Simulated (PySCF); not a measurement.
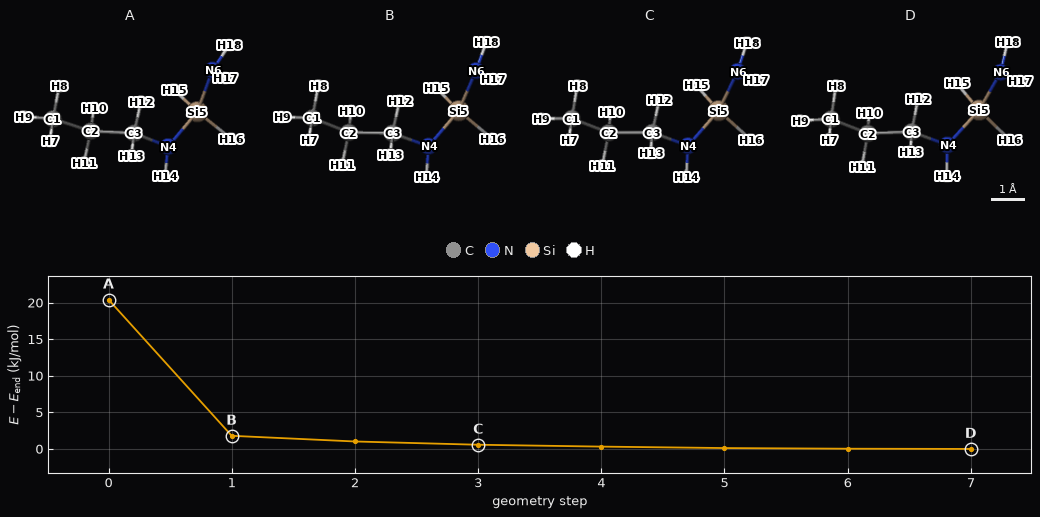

Frames of a relaxation of C3H12N2Si, marked on the history of the run. Style: ball-and-stick. Shown at a tilt.

The start comes from GFN2-xTB. Its atoms were then displaced at random by about 0.01 Å.

Computed with PBE0-D3(BJ)/def2-SVP geometry optimisation, gas phase (PySCF). 

Question: What happens along the run?

Answer: H17 moves most after the best rigid fit: 0.47 Å. Largest moves by element: H 0.47 Å, N 0.27 Å, C 0.12 Å, Si 0.08 Å. Some distances before and after: Si5–H16 1.455 → 1.501 Å, C3–N4 1.400 → 1.445 Å, C1–H7 1.075 → 1.103 Å, Si5–H15 1.478 → 1.502 Å. Among the angles between lasting bonds that change: Si5–N4–H14 113.4° → 117.8°, Si5–N6–H17 117.4° → 121.3°, N4–Si5–N6 104.7° → 108.4°. Among other motions, groups turn about Si5–N6 by about 20°. Over 7 geometry steps the energy falls by 20.4 kJ/mol. From step 0 to 1: H17 moves most (0.25 Å), energy −18.6 kJ/mol. From step 1 to 3: H15 moves most (0.10 Å), energy −1.22 kJ/mol. From step 3 to 7: H17 moves most (0.14 Å), energy −0.57 kJ/mol.

| step | E − E(0), kJ/mol |
| --- | --- |
| 0 | 0.00 |
| 1 | -18.62 |
| 2 | -19.40 |
| 3 | -19.85 |
| 4 | -20.10 |
| 5 | -20.30 |
| 6 | -20.39 |
| 7 | -20.42 |

Cost: the PBE0-D3(BJ)/def2-SVP geometry optimisation behind this (18 atoms in its input) took 1.9 min (wall time) on one thread of Arm Neoverse N1, with a peak memory of 0.58 GiB. The host was shared with other jobs.
